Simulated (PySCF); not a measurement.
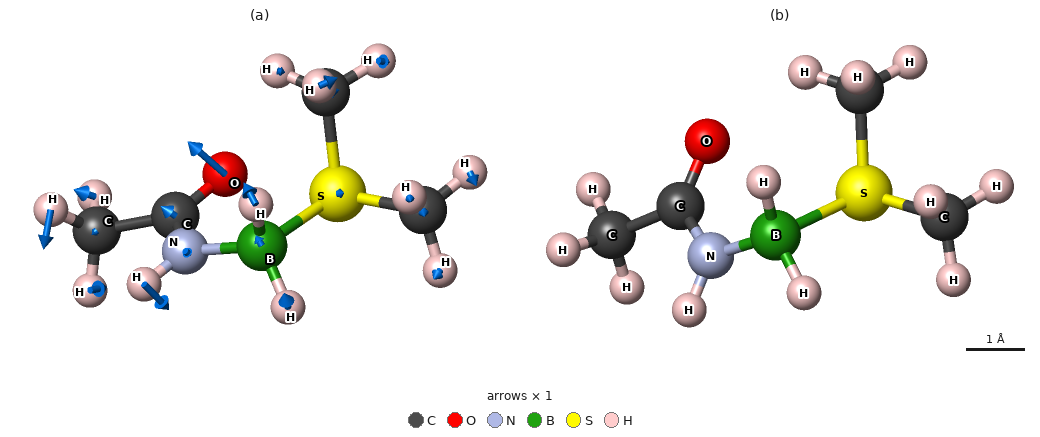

The structure of C4H12BNOS before (left) and after (right) a relaxation, at one scale. The blue arrows give the displacements, at their true length.

A ball-and-stick model, seen at a tilt.

The start comes from GFN2-xTB. Its atoms were then displaced at random by about 0.01 Å.

All numbers below come from PBE0-D3(BJ)/def2-SVP geometry optimisation, gas phase in PySCF. 

Q: Describe what moved and what it gained.

A: The atom that moves furthest after the best rigid fit is the O atom (0.98 Å). Largest moves by element: O 0.98 Å, H 0.78 Å, C 0.33 Å, B 0.21 Å, N 0.17 Å, S 0.13 Å. Among the contacts that change: O–S 2.376 → 3.002 Å, B–N 1.564 → 1.503 Å, B–H 1.173 → 1.221 Å, B–S 1.972 → 2.017 Å. Among the angles between lasting bonds that change: S–C–H 108.6° → 104.4°, N–B–H 112.7° → 116.8°, S–B–H 105.5° → 101.6°. Among other motions, groups turn about B–N by about 45°. After 18 geometry steps the energy has fallen by 9.66 kcal/mol. The run took 13 min on 1 thread of Intel(R) Xeon(R) Processor @ 2.50GHz, on a shared host.
